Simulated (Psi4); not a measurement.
**Excited-state calculation, with input and output: B₂H₆**

- system: B₂H₆
- method: TDHF/6-31G*, RHF (Psi4 1.11)

The geometry comes from this level: GFN2-xTB.

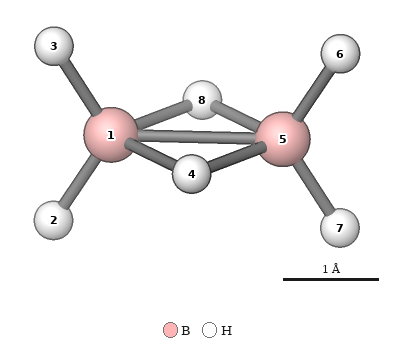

*The structure (ball-and-stick view, seen at a tilt; atoms are numbered from 1 in the order of the input).*

The input (b2h6.py)
```python
import psi4

psi4.set_memory(1600000000)
psi4.set_num_threads(1)
psi4.core.set_output_file('output.dat', False)

m = psi4.geometry("""
B      0.512330    -0.651880     0.361590
H      1.348300    -1.184480    -0.267850
H      0.361730    -0.994490     1.474260
H      0.629670     0.651070     0.285640
B     -0.512660     0.652050    -0.361420
H     -1.347930     1.185240     0.267880
H     -0.360500     0.994270    -1.473760
H     -0.630940    -0.651780    -0.286340
symmetry c1
""")

psi4.set_options({
    'basis': '6-31G*',
    'puream': True,
    'scf_type': 'df',
    'df_basis_scf': 'def2-universal-jfit',
    'save_jk': True,
})

from psi4.driver.procrouting.response.scf_response import tdscf_excitations
e_tot, wfn = psi4.energy("scf", return_wfn=True)
states = tdscf_excitations(wfn, states=4, tda=False)
for k, s in enumerate(states, 1):
    print(f"root {k}: {s['EXCITATION ENERGY'] * 27.211386:.4f} eV  f = {s['OSCILLATOR STRENGTH (LEN)']:.4f}  {s['SYMMETRY']}")
print(f'scf energy: {e_tot:.10f} Eh')
for k, v in sorted(psi4.core.scalar_variables().items()):
    print(f'{k:45s} {v:18.10f}')
```

Hardware: 1 thread of Intel Xeon @ 2.90GHz (Ice Lake), 16 GiB of memory available, shared host.

Command:
```bash
python b2h6.py
```

Log
```
=> Loading Basis Set <=

    Name: 6-31G*
    Role: ORBITAL
    Keyword: BASIS

         ---------------------------------------------------------
                                   SCF
                              RHF Reference
                        1 Threads,   1525 MiB Core
         ---------------------------------------------------------

  ==> Geometry <==

    Molecular point group: c1
    Full point group: C1

    Geometry (in Angstrom), charge = 0, multiplicity = 1:

       Center              X                  Y                   Z               Mass
    ------------   -----------------  -----------------  -----------------  -----------------
         B            0.512447599236    -0.651940581424     0.361529418576    11.009305360000
         H            1.348417599236    -1.184540581424    -0.267910581424     1.007825032230
         H            0.361847599236    -0.994550581424     1.474199418576     1.007825032230
         H            0.629787599236     0.651009418576     0.285579418576     1.007825032230
         B           -0.512542400764     0.651989418576    -0.361480581424    11.009305360000
         H           -1.347812400764     1.185179418576     0.267819418576     1.007825032230
         H           -0.360382400764     0.994209418576    -1.473820581424     1.007825032230
         H           -0.630822400764    -0.651840581424    -0.286400581424     1.007825032230

  Running in c1 symmetry.

  Rotational constants: A =      2.85857  B =      0.58054  C =      0.53870 [cm^-1]
  Rotational constants: A =  85697.69673  B =  17404.25208  C =  16149.95594 [MHz]
  Nuclear repulsion =   31.952011159395475

  Charge       = 0
  Multiplicity = 1
  Electrons    = 16
  Nalpha       = 8
  Nbeta        = 8

  ==> Algorithm <==

  SCF Algorithm Type is DF.
  DIIS enabled.
  MOM disabled.
  Fractional occupation disabled.
  Guess Type is SAD.
  Energy threshold   = 1.00e-06
  Density threshold  = 1.00e-06
  Integral threshold = 1.00e-12

  ==> Primary Basis <==

  Basis Set: 6-31G*
    Blend: 6-31G*
    Number of shells: 24
    Number of basis functions: 40
    Number of Cartesian functions: 42
    Spherical Harmonics?: true
    Max angular momentum: 2

   => Loading Basis Set <=

    Name: DEF2-UNIVERSAL-JFIT
    Role: JKFIT
    Keyword: DF_BASIS_SCF

  ==> Integral Setup <==

  DFHelper Memory: AOs need 0.002 GiB; user supplied 1.118 GiB.
  SCF_SUBTYPE=INCORE selected. In-core MEM_DF algorithm will be used.
  Using in-core AOs.

  ==> MemDFJK: Density-Fitted J/K Matrices <==

    J tasked:                   Yes
    K tasked:                   Yes
    wK tasked:                   No
    Memory [MiB]:              1144
    Algorithm:                 Core
    Schwarz Cutoff:           1E-12
    Mask sparsity (%):       0.0000
    Fitting Condition:        1E-10

   => Auxiliary Basis Set <=

  Basis Set: DEF2-UNIVERSAL-JFIT
    Blend: DEF2-UNIVERSAL-JFIT
    Number of shells: 60
    Number of basis functions: 164
    Number of Cartesian functions: 194
    Spherical Harmonics?: true
    Max angular momentum: 4

  Minimum eigenvalue in the overlap matrix is 1.0001534983E-02.
  Reciprocal condition number of the overlap matrix is 1.8225540530E-03.
    Using symmetric orthogonalization.

  ==> Pre-Iterations <==

  SCF Guess: Superposition of Atomic Densities via on-the-fly atomic UHF (no occupation information).

   -------------------------
    Irrep   Nso     Nmo
   -------------------------
     A         40      40
   -------------------------
    Total      40      40
   -------------------------

  ==> Iterations <==

                           Total Energy        Delta E     RMS |[F,P]|

   @DF-RHF iter SAD:   -52.17824641669610   -5.21782e+01   0.00000e+00
   @DF-RHF iter   1:   -52.78356715709479   -6.05321e-01   3.91087e-03 ADIIS/DIIS
   @DF-RHF iter   2:   -52.80671715999810   -2.31500e-02   9.86344e-04 ADIIS/DIIS
   @DF-RHF iter   3:   -52.80856744332747   -1.85028e-03   1.74059e-04 ADIIS/DIIS
   @DF-RHF iter   4:   -52.80863703397885   -6.95907e-05   3.60678e-05 DIIS
   @DF-RHF iter   5:   -52.80863935820612   -2.32423e-06   4.26492e-06 DIIS
   @DF-RHF iter   6:   -52.80863940191195   -4.37058e-08   8.55332e-07 DIIS
  Energy and wave function converged.

  ==> Post-Iterations <==

    Orbital Energies [Eh]
    ---------------------

    Doubly Occupied:

       1A     -7.611024     2A     -7.610516     3A     -0.884897
       4A     -0.647001     5A     -0.550675     6A     -0.534385
       7A     -0.531791     8A     -0.472650

    Virtual:

       9A      0.118537    10A      0.231094    11A      0.279041
      12A      0.296087    13A      0.337110    14A      0.341690
      15A      0.356567    16A      0.443692    17A      0.538913
      18A      0.547567    19A      0.580948    20A      0.622481
      21A      0.675059    22A      0.816745    23A      0.875898
      24A      0.922234    25A      1.060427    26A      1.087092
      27A      1.124115    28A      1.198062    29A      1.221148
      30A      1.261503    31A      1.406406    32A      1.538649
      33A      1.570746    34A      1.806776    35A      1.957722
      36A      1.977663    37A      2.047483    38A      2.208171
      39A      2.216934    40A      2.313519

    Final Occupation by Irrep:
              A
    DOCC [     8 ]
    NA   [     8 ]
    NB   [     8 ]

  @DF-RHF Final Energy:   -52.80863940191195

   => Energetics <=

    Nuclear Repulsion Energy =             31.9520111593954752
    One-Electron Energy =                -131.8354183200230523
    Two-Electron Energy =                  47.0747677587156232
    Total Energy =                        -52.8086394019119467

Computation Completed

Properties will be evaluated at   0.000000,   0.000000,   0.000000 [a0]

Properties computed using the SCF density matrix

 Multipole Moments:

 ------------------------------------------------------------------------------------
     Multipole            Electronic (a.u.)      Nuclear  (a.u.)        Total (a.u.)
 ------------------------------------------------------------------------------------

 L = 1.  Multiply by 2.5417464519 to convert [e a0] to [Debye]
 Dipole X            :         -0.0011968            0.0010612           -0.0001356
 Dipole Y            :          0.0007842           -0.0005467            0.0002375
 Dipole Z            :          0.0007756           -0.0005467            0.0002288
 Magnitude           :                                                    0.0003566

 ------------------------------------------------------------------------------------

	total time  =          1 seconds =       0.02 minutes

******************************************************************************************
**********                               WARNING                                **********
**********       The names of excited state variables changed between 1.5       **********
**********     and 1.6. For a quick solution, remove the symmetry specifier     **********
**********   from the variable name. For full details, see 'Notes on Psivars'   **********
**********                        in the documentation.                         **********
******************************************************************************************

         ---------------------------------------------------------
                         TDSCF excitation energies
         ---------------------------------------------------------

  ==> Options <==

     Residual threshold  : 1.0000e-04
     Initial guess       : denominators
     Reference           : RHF
     Solver type         : RPA (Hamiltonian)

  ==> Requested Excitations <==

      4 singlet states with A symmetry

  ==> Seeking the lowest 4 singlet states with A symmetry

                        Generalized Hamiltonian Solver

  ==> Options <==

    Max number of iterations        = 60
    Eigenvector tolerance           = 1.0000e-04
    Max number of expansion vectors = 800

  => Iterations <=
                              Max[D[value]]     Max[|R|]   # vectors
  HamiltonianSolver iter   1:   4.37718e-01  2.92065e-01     16
  HamiltonianSolver iter   2:   2.39485e-02  6.23749e-02     24
  HamiltonianSolver iter   3:   9.97248e-04  1.27607e-02     32
  HamiltonianSolver iter   4:   2.45771e-05  2.93439e-03     40
  HamiltonianSolver iter   5:   7.79705e-07  4.66113e-04     48
  HamiltonianSolver iter   6:   2.17674e-08  8.43529e-05     52      Converged

******************************************************************************************
**********                               WARNING                                **********
**********  Length-gauge rotatory strengths are **NOT** gauge-origin invariant  **********
******************************************************************************************

                                    Excitation Energy         Total Energy        Oscillator Strength             Rotatory Strength
     #   Sym: GS->ES (Trans)        au              eV              au          au (length)    au (velocity)    au (length)    au (velocity)
    ---- -------------------- --------------- --------------- --------------- --------------- --------------- --------------- ---------------
     1        A->A (1 A)       0.30662         8.34362        -52.50202        0.0000          0.0000          0.0000          0.0000
     2        A->A (1 A)       0.35215         9.58251        -52.45649        0.0000          0.0000          0.0000          0.0000
     3        A->A (1 A)       0.35787         9.73816        -52.45077        0.0000          0.0000         -0.0000         -0.0000
     4        A->A (1 A)       0.41275         11.23141       -52.39589        0.4064          0.3875         -0.0000         -0.0000

Contributing excitations and de-excitations
Only contributions with abs(coeff) > 1.00e-01 will be printed:

Excited State    1 (1 A):   0.30662 au   148.60 nm f = 0.0000
  Sums of squares: Xssq =  1.001223e+00; Yssq =  1.222532e-03; Xssq - Yssq =  1.000000e+00
      6a  ->  14a    -0.154871 ( 2.399%)
      8a  ->   9a     0.980024 (96.045%)

Excited State    2 (1 A):   0.35215 au   129.39 nm f = 0.0000
  Sums of squares: Xssq =  1.001623e+00; Yssq =  1.622945e-03; Xssq - Yssq =  1.000000e+00
      7a  ->   9a     0.977765 (95.602%)
      7a  ->  21a     0.109002 ( 1.188%)

Excited State    3 (1 A):   0.35787 au   127.32 nm f = 0.0000
  Sums of squares: Xssq =  1.000595e+00; Yssq =  5.946645e-04; Xssq - Yssq =  1.000000e+00
      6a  ->   9a     0.963691 (92.870%)
      8a  ->  14a    -0.227612 ( 5.181%)

Excited State    4 (1 A):   0.41275 au   110.39 nm f = 0.4064
  Sums of squares: Xssq =  1.005413e+00; Yssq =  5.413229e-03; Xssq - Yssq =  1.000000e+00
      5a  ->   9a     0.979341 (95.911%)

******************************************************************************************
**********                               WARNING                                **********
**********       The names of excited state variables changed between 1.5       **********
**********     and 1.6. For a quick solution, remove the symmetry specifier     **********
**********   from the variable name. For full details, see 'Notes on Psivars'   **********
**********                        in the documentation.                         **********
******************************************************************************************
```

Standard output
```
root 1: 8.3436 eV  f = 0.0000  A
root 2: 9.5825 eV  f = 0.0000  A
root 3: 9.7382 eV  f = 0.0000  A
root 4: 11.2314 eV  f = 0.4064  A
scf energy: -52.8086394019 Eh
CURRENT ENERGY                                    -52.8086394019
CURRENT REFERENCE ENERGY                          -52.8086394019
DD SOLVATION ENERGY                                 0.0000000000
HF KINETIC ENERGY                                  53.0084884554
HF POTENTIAL ENERGY                              -105.8171278573
HF TOTAL ENERGY                                   -52.8086394019
HF VIRIAL RATIO                                     1.9962298670
NUCLEAR REPULSION ENERGY                           31.9520111594
ONE-ELECTRON ENERGY                              -131.8354183200
PCM POLARIZATION ENERGY                             0.0000000000
PE ENERGY                                           0.0000000000
SCF ITERATION ENERGY                              -52.8086394019
SCF ITERATIONS                                      6.0000000000
SCF TOTAL ENERGY                                  -52.8086394019
TWO-ELECTRON ENERGY                                47.0747677587
```

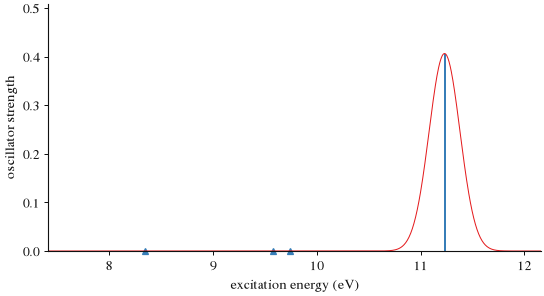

*Computed excitations as sticks (degenerate states added up, dark ones marked on the axis), with a Gaussian envelope of 0.35 eV full width at half maximum, scaled to the tallest.*

Of the 4 states the lowest lies at 8.34 eV (f = 0.000); the strongest line is at 11.23 eV, or 110 nm (f = 0.406).

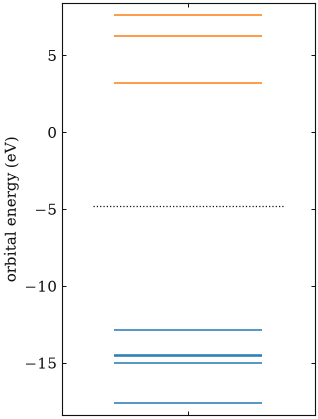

*Orbital energies near the frontier; the dotted line parts filled from empty levels, and levels within 0.02 eV of each other stand side by side.*

Highest filled −12.86 eV, lowest empty 3.23 eV, 16.09 eV apart.

Results in brief

| quantity | value |
| --- | --- |
| outcome | converged |
| total energy | −52.808639 hartree |
| basis functions | 40 |
| HOMO | −12.86 eV |
| LUMO | 3.23 eV |
| dipole moment | 0.00 D |
| lowest excitation | 8.34 eV |
| wall time | 3.6 s |
| peak memory | 0.19 GiB |

These settings are looser than, or depart from, a standard set-up, so the numbers are not reference values for this system. The record of the run, not the program, notes: Coulomb fitting set used for exchange.
